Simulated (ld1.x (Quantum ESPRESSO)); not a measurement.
Input of ld1.x (Quantum ESPRESSO) 7.5:

```
 &input
   title='At', zed=85., rel=1, dft='PBESOL', iswitch=3,
   config='[Xe] 4f14 5d10 6s2 6p4',
   nld=3, rlderiv=2.20, eminld=-6.0, emaxld=5.0, deld=0.02
 /
 &inputp
   pseudotype=2, tm=.true., lloc=2,
   nlcc=.true., rcore=0.90,
   file_pseudopw='At.UPF', file_wfcaegen='ae.wfc', file_wfcncgen='nc.wfc', file_beta='beta', file_chi='chi'
 /
3
6S  1  0   2.00   0.00  1.60  1.60  0.0
6P  2  1   4.00   0.00  2.00  2.00  0.0
5D  3  2  10.00   0.00  1.78  1.78  0.0
 &test
   configts(1)='5d10 6s2 6p4'
 /
```

Run as:
```bash
ld1.x < At.in > At.out
```

Functional and relativity: PBEsol, scalar-relativistic.

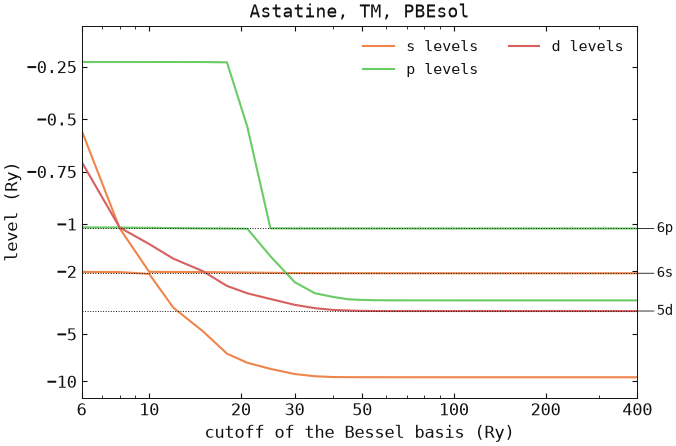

The pseudo-atom Hamiltonian at the reference potential is diagonalised in spherical Bessel functions (20 bohr box) up to the cutoff. Curves: the lowest levels of each channel that holds a bound state. Dotted lines: the all-electron valence levels.

Question: Is there a ghost state?

Answer: Ghost states below the valence levels: s at -128.0 eV, p at -41.6 eV. A ghost is a curve that settles on no dotted line: a bound state with no counterpart among the valence levels. In Ry: s -9.41, p -3.06.

Question: Does the ghost need a high cutoff to show?

Answer: The lowest s curve lies clearly below the lowest valence level of its channel from about 12 Ry on and ends at -9.41 Ry.

Question: Read the all-electron valence levels.

Answer: 6s: -2.05 Ry; 6p: -1.07 Ry; 5d: -3.6 Ry.

Timing: the run behind this took 2.1 s (wall time) on one thread (processor not recorded).
